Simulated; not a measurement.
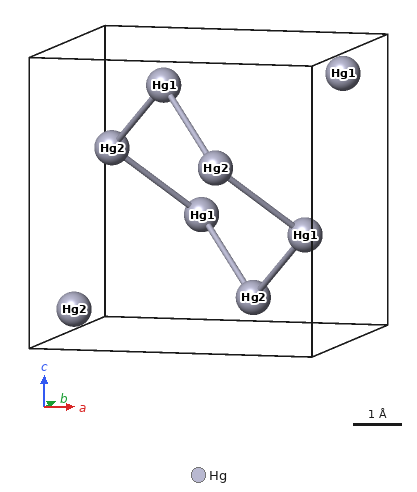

**Figure 1.** The structure as given in the input (ball-and-stick view of the cell 4 times as large as that of the calculation, set on its symmetry axes, seen slightly off an axis; atoms are numbered from 1 in the order of the input).

# Hg: single-point calculation

Hg (2 atoms in the cell), set up with DFT, PBE, plane waves, PAW, Ueff = 4 eV on Hg f.

## Input file
```yaml
crystal:
  lattice:
    - [0.0, 3.084770121, 3.084770121]
    - [3.084770121, 0.0, 3.084770121]
    - [3.084770121, 3.084770121, 0.0]
  atoms:
    - { symbol: Hg, position: [-0.125, -0.125, -0.125] }
    - { symbol: Hg, position: [0.125, 0.125, 0.125] }
kpoints:
  mp_grid: { grid: [11, 11, 11] }
scf:
  occupations: { method: fermi_dirac, width: 0.05 }
  max_iter: 100
hamiltonian:
  xc: pbe
  pseudopotentials: { kind: paw }
  hubbard: { sites: [{ species: Hg, l: f, u_eff: 4.0 }] }
output:
  forces: true
  stress: true
  eigenvalues: true
  populations: true
```

Machine: 1 thread of INTEL XEON PLATINUM @ 2.10GHz (Emerald Rapids), 24 GiB of memory available, shared host.

Launched with:
```bash
dft run input.yaml --threads 1 --pin off --max-ram 2048MiB --backend cpu --events-out ev --progress --plain --runs-dir out
```

## The program's output
```
Error: inconsistent input (hamiltonian.hubbard.sites[].l, hamiltonian.hubbard.sites[].shell): hamiltonian.hubbard: the Hg pseudopotential carries no l=3 pseudo-atomic shell — pick an l its table provides
```

## What the run reported

```csv
quantity,value
outcome,refused by the program
space group (tolerance 0.01 Å),Fd-3m (227)
```

The input was spoiled on purpose: a U on a shell that isn't there (`hamiltonian.hubbard`). The program refused the input: “inconsistent input (hamiltonian.hubbard.sites[].l, hamiltonian.hubbard.sites[].shell): hamiltonian.hubbard: the Hg pseudopotential carries no l=3 pseudo-atomic shell — pick an l its table provides”

Run time: the run behind this (2 atoms in its input) lasted 0.07 s of wall time on one thread of Intel Xeon Platinum 8581C (Emerald Rapids). The machine was shared, so the time is rough. The program was a development build.
